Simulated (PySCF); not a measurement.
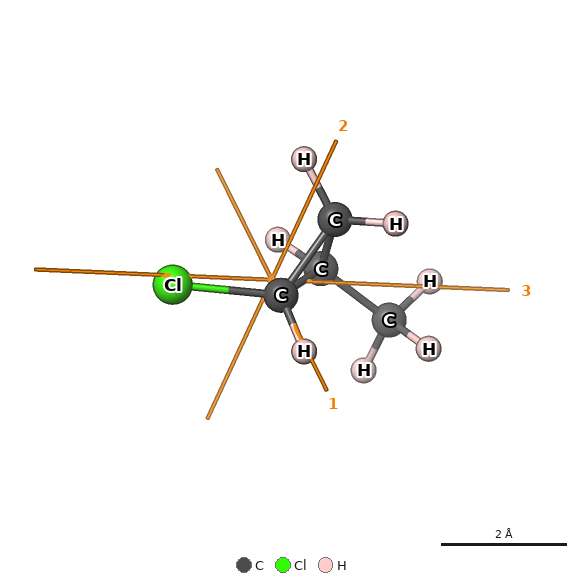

The three principal axes of inertia are drawn and numbered. Distant atoms are faded towards the background colour. The geometry was computed by an optimisation with PBE0-D3(BJ)/def2-SVP. No frequency run is at hand to confirm it as a minimum. Masses are those of the most abundant isotopes; constants are for the rigid equilibrium geometry.

Q: Which line is the a axis (least moment of inertia), which b and which c?

A: a is line 3, b is line 2, c is line 1; the moments are 51.4, 226, 253 u Å².

Q: What kind of rotor is it, and what are its rotational constants in cm⁻¹?

A: An asymmetric top (C1): A = 0.328, B = 0.0745, C = 0.0667 cm⁻¹. Ray's parameter κ is −0.94, close to the prolate limit.

The PBE0-D3(BJ)/def2-SVP geometry optimisation behind this (12 atoms in its input) took 15 s (wall time) on one thread (processor not recorded).
